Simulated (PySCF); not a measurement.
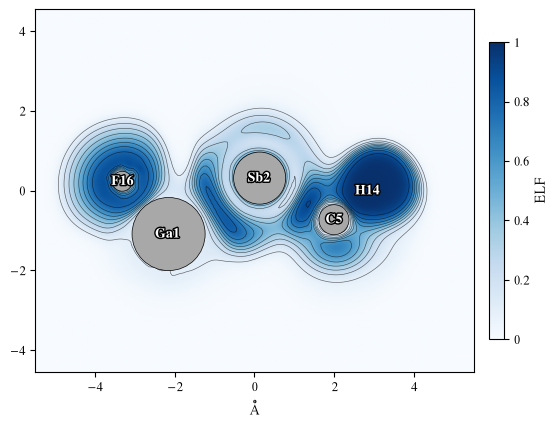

C$_{3}$H$_{9}$F$_{3}$GaSb (Ga(SbMe3)F3). Electron localisation function on the plane of atoms Ga1, Sb2 and C5. Grey discs cover the atomic cores.

Geometry: PBE0-D3(BJ)/def2-SVP; core potentials replace the inner electrons of Sb.

Level of theory: PBE0/def2-SVPD, SCF density, gas phase, scalar-relativistic core potentials on the heavy atoms in PySCF.

```yaml
atoms:
  - { symbol: Ga, position_ang: [-0.0069, 0.1446, -2.7286] }
  - { symbol: Sb, position_ang: [0.0047, -0.0378, -0.0552] }
  - { symbol: C, position_ang: [1.1542, 1.4686, 0.9254] }
  - { symbol: C, position_ang: [-1.8949, 0.1840, 0.8898] }
  - { symbol: C, position_ang: [0.7443, -1.8171, 0.8645] }
  - { symbol: H, position_ang: [1.0861, 1.3465, 2.0150] }
  - { symbol: H, position_ang: [0.7687, 2.4549, 0.6329] }
  - { symbol: H, position_ang: [2.2013, 1.3852, 0.6039] }
  - { symbol: H, position_ang: [-2.3278, 1.1486, 0.5919] }
  - { symbol: H, position_ang: [-2.5605, -0.6235, 0.5557] }
  - { symbol: H, position_ang: [-1.7803, 0.1459, 1.9817] }
  - { symbol: H, position_ang: [0.1486, -2.6742, 0.5221] }
  - { symbol: H, position_ang: [1.7924, -1.9669, 0.5708] }
  - { symbol: H, position_ang: [0.6719, -1.7252, 1.9569] }
  - { symbol: F, position_ang: [1.7095, 0.0532, -3.1129] }
  - { symbol: F, position_ang: [-0.7471, 1.7336, -2.9157] }
  - { symbol: F, position_ang: [-0.9928, -1.2211, -3.2380] }
```

Question: What does the map show?

Answer: The plane passes through Ga, Sb, C, H and F nuclei.
Ga–F (1.76 Å): the ELF peaks at about 0.80 in the valence shell of F, 0.5 Å from its nucleus, and is about 0.15 at the midpoint.
C–Sb (2.14 Å): the ELF peaks at about 0.90 in the valence shell of C, 0.7 Å from its nucleus, and drops to about 0.20 between the two atoms.
Ga–Sb (2.68 Å): the ELF peaks at about 0.80 between the atoms: a shared electron pair.
C–H (1.10 Å): the ELF climbs to about 1 towards the hydrogen, as it does in any bond to H; a covalent bond by its length.
The ELF also peaks beside F16, away from the bonds: lone-pair regions.

Timing: the TDDFT PBE0/def2-SVPD run behind this (17 atoms in its input) needed 1.9 min (wall time) on one thread of Arm Neoverse V2, with a peak memory of 1.4 GiB. The host was shared with other jobs, which can slow a run.
